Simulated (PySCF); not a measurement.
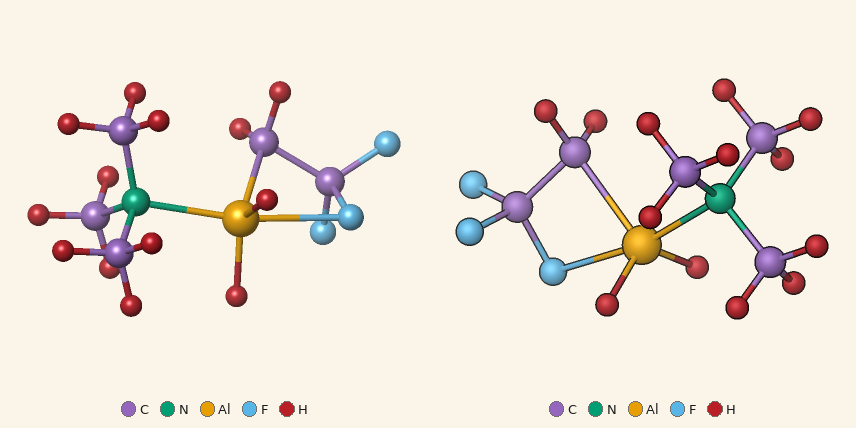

Both panels show the same species.

The geometry was computed by an optimisation with GFN2-xTB. No frequency run is at hand to confirm it as a minimum.

Identify the structure.

Formula C₅H₁₃AlF₃N. The point group is C1. Coordination, clear cases only: 4 C tetrahedral; 1 N tetrahedral; 1 Al trigonal bipyramidal; 1 F bent.

The parts below concern this one geometry. Atoms keep their numbers from picture to picture.

### Geometry

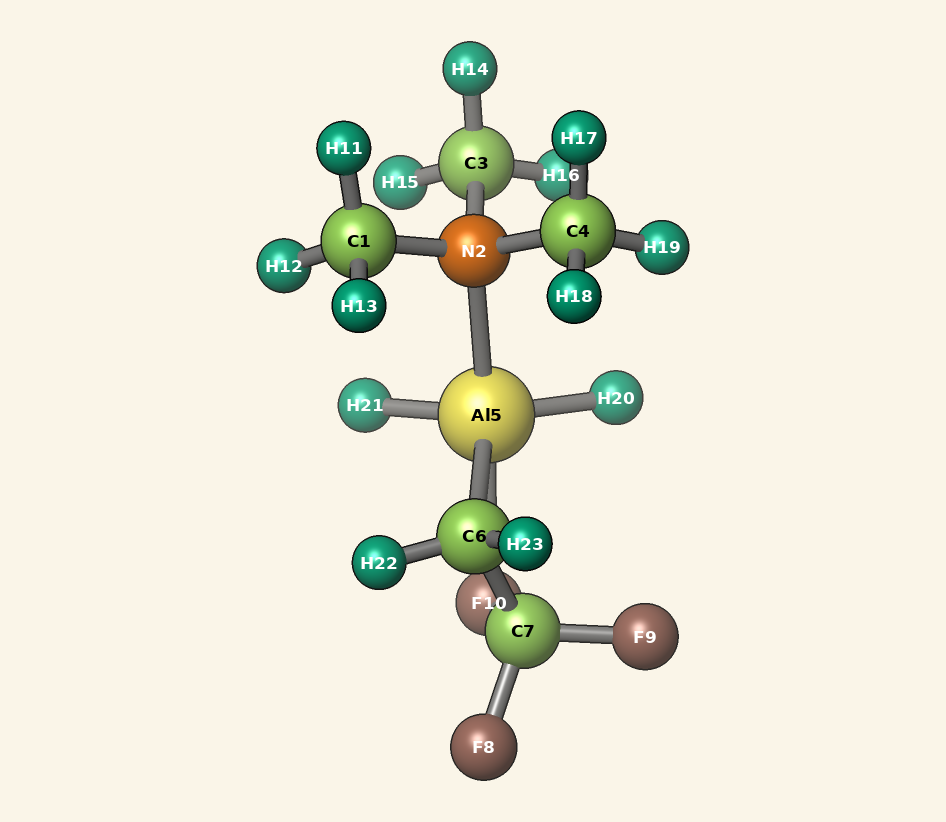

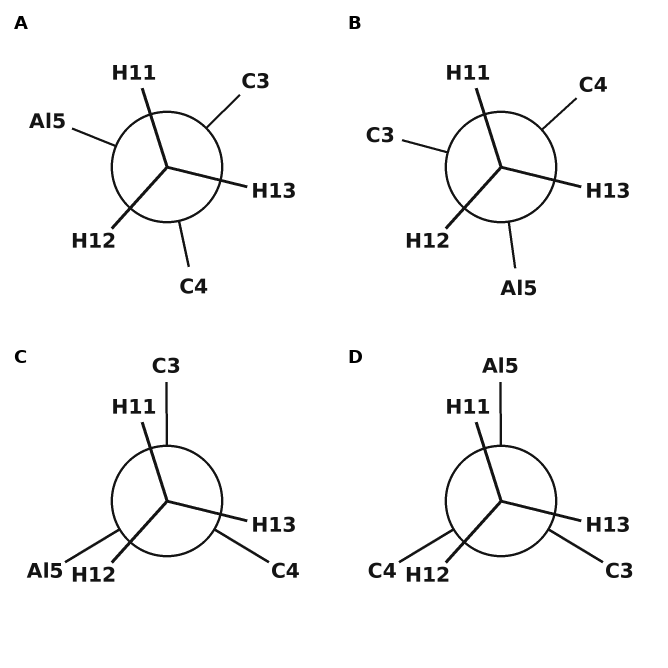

Atoms fade into the background with distance from the viewer. Bonds that would overlap in a projection are set slightly apart. No frequency run is at hand to confirm it as a minimum.

Which Newman projection shows the view along C1–N2, with C1 in front?

B. The torsion angle H11–C1–N2–Al5 is −170°, antiperiplanar (anti).

### Dipole moment

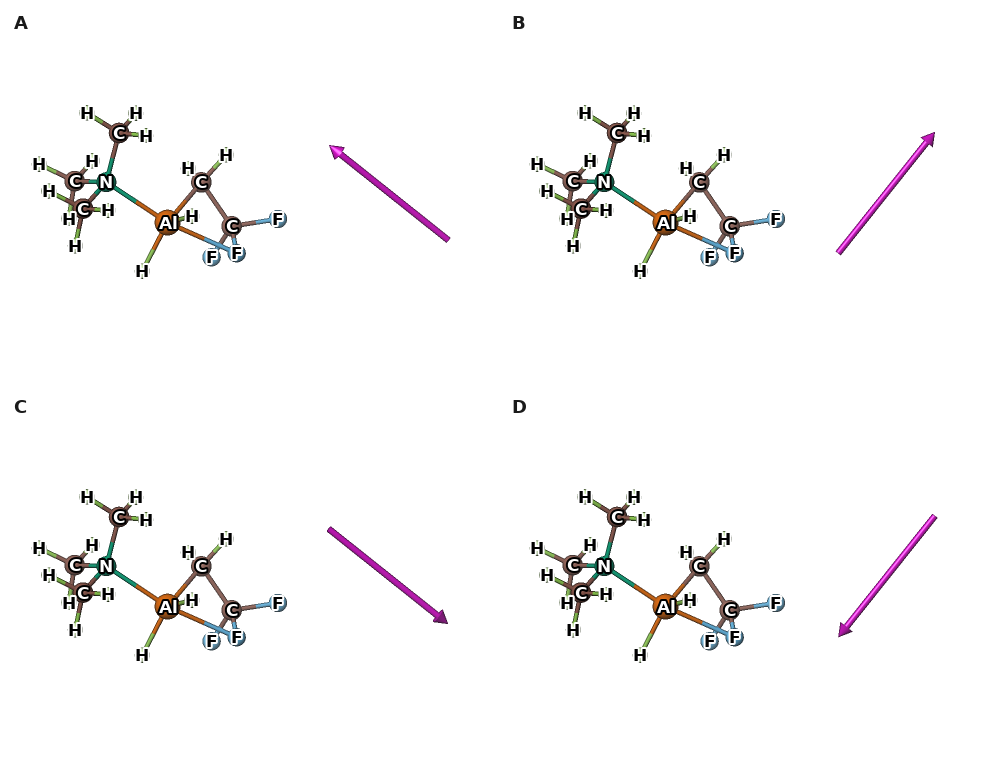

The same molecule four times, each with an arrow. No frequency run is at hand to confirm it as a minimum. Method: PBE0/pcSseg-1, gas phase (PySCF 2.14.0).

Which arrow points along the dipole moment, from the negative to the positive end?

A. The dipole moment is 6.48 D.

### Charges

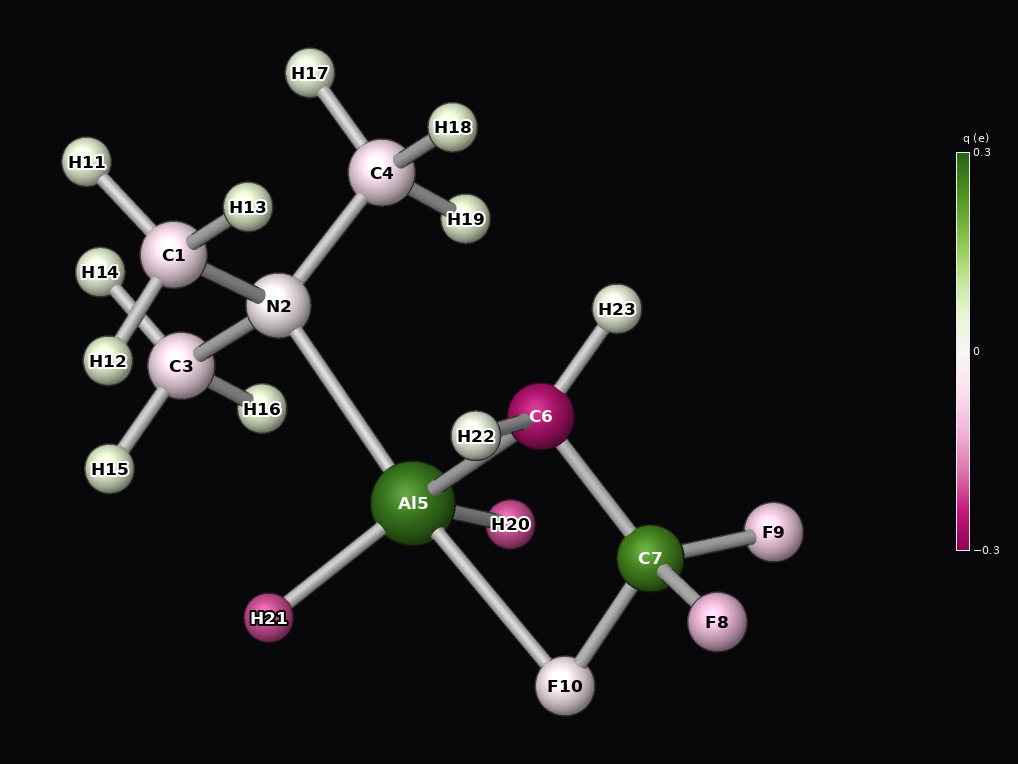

Atoms are coloured by their Hirshfeld charges. No frequency run is at hand to confirm it as a minimum. Level of theory: PBE0/pcSseg-1, gas phase (PySCF 2.14.0).

Which atom carries the highest charge (most positive or least negative)?

Al5 (0.27 e).

And the lowest?

C6 (−0.26 e).

List the Hirshfeld charges.

```
atom  value (e)
  C1      −0.05
  N2      −0.02
  C3      −0.05
  C4      −0.05
 Al5       0.27
  C6      −0.26
  C7       0.25
  F8      −0.11
  F9      −0.08
 F10      −0.03
 H11       0.05
 H12       0.06
 H13       0.06
 H14       0.05
 H15       0.06
 H16       0.06
 H17       0.05
 H18       0.06
 H19       0.06
 H20      −0.20
 H21      −0.20
 H22       0.03
 H23       0.04
```

### Quadrupole coupling

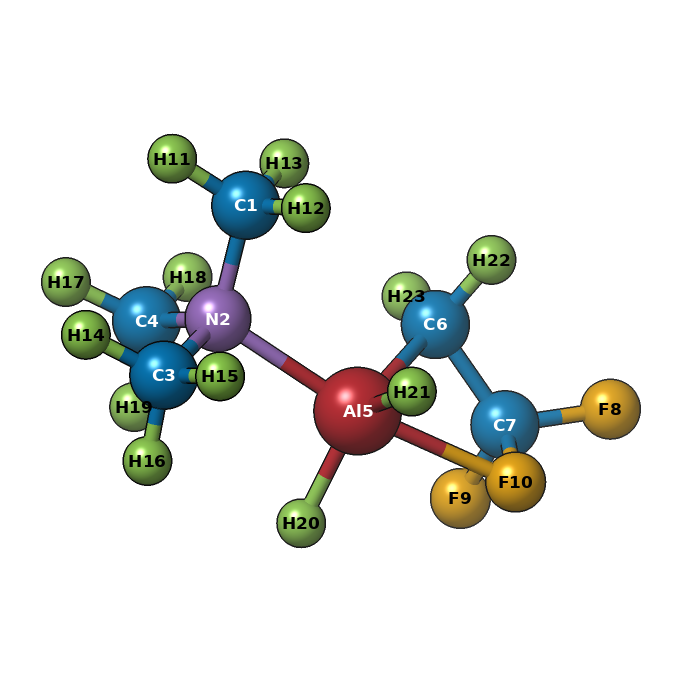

No frequency run is at hand to confirm it as a minimum. Electric field gradients from the ground-state density, PBE0/pcSseg-1 (PySCF 2.14.0), non-relativistic apart from any core potentials.

Give the largest field-gradient component, the quadrupole coupling constant and the asymmetry for 14N at N2 (Q = 20.44 mb), 27Al at Al5 (Q = 146.6 mb).

| atom | V_zz (a.u.) | e²qQ/h (MHz) | η |
| --- | --- | --- | --- |
| N2 | −0.858 | −4.12 | 0.01 |
| Al5 | 0.752 | 25.9 | 0.68 |

### NMR shielding

The questions are on isotropic NMR shieldings of the H atoms. No frequency run is at hand to confirm it as a minimum. Level of theory: GIAO PBE0/pcSseg-1 NMR shielding, non-relativistic, gas phase (PySCF 2.14.0).

Give the isotropic NMR shieldings of the H atoms atom by atom.

```csv
atom,σ (ppm)
H11,29.74
H12,28.77
H13,29.25
H14,29.86
H15,28.83
H16,28.87
H17,29.72
H18,29.10
H19,28.76
H20,27.90
H21,27.90
H22,30.23
H23,30.45
```

The geometry is semi-empirical. Around Al such bond lengths and angles can be off by a tenth of an ångström or more and by several degrees, and values that hang on the shape move with them.

Timing: the PBE0/pcSseg-1 NMR shielding run behind this (23 atoms in its input) took 48 s on one thread (processor not recorded).
